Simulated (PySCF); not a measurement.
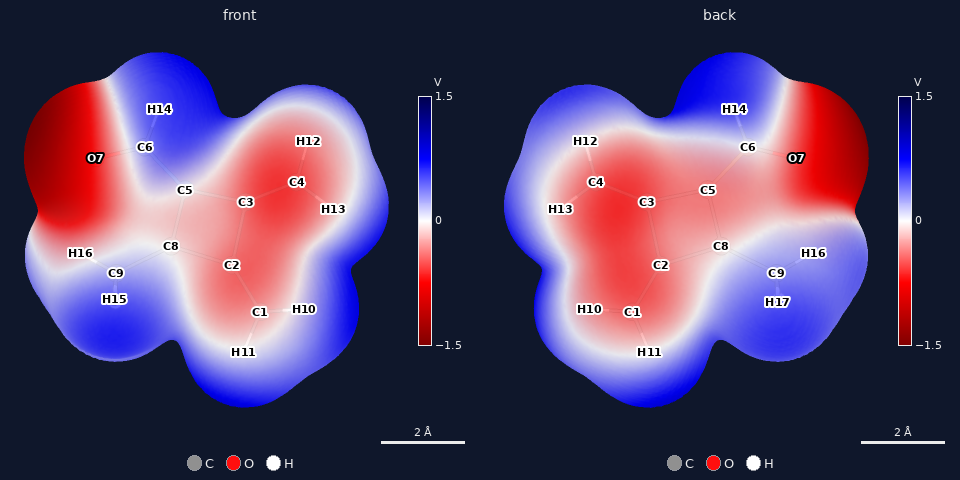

Figure 1: C₈H₈O (SMILES C=C1C(=C)C(C=O)=C1C). The molecular electrostatic potential painted on the density surface at 0.001 e/bohr³, seen from the front and from behind; the colour scale runs from red (negative) to blue (positive).

Geometry: GFN2-xTB, MD frame at 250 fs, 600 K.

Computed with PySCF, PBE0/pcSseg-1, SCF density, gas phase, non-relativistic.

```xyz
17

C     0.5558   -2.2680   -0.3737
C     0.2705   -0.9758   -0.2635
C     1.0657    0.3558   -0.0595
C     2.3810    0.4190   -0.0237
C    -0.2324    1.0805    0.1255
C    -0.8454    2.2427    0.8102
O    -2.0457    2.3486    0.8482
C    -0.9764   -0.0715   -0.1981
C    -2.4474   -0.2794   -0.1956
H     1.5628   -2.5904   -0.1371
H    -0.1384   -3.0293   -0.6118
H     2.9609    1.3131   -0.1011
H     3.0041   -0.4643   -0.1690
H    -0.2279    2.9534    1.1917
H    -2.7228   -1.0299    0.5724
H    -3.1266    0.4937   -0.2300
H    -2.6725   -0.7507   -1.1305
```

Which sites attract a positive test charge, and which a negative one?

Answer. A positive charge is drawn to the negative regions and a negative charge to the positive ones. The most negative region (about −1.5 V) lies over O7, the most positive (about +0.8 V) over C6, H10, H11 and H14. O7 is a likely acceptor of a hydrogen bond.

What dipole moment does the calculation give?

Answer. Its dipole moment is 2.05 D.

The PBE0/pcSseg-1 NMR shielding run behind this (17 atoms in its input) took 55 s (wall time) on one thread of Arm Neoverse N1, with a peak memory of 0.85 GiB. The host was shared with other jobs, which can slow a run.
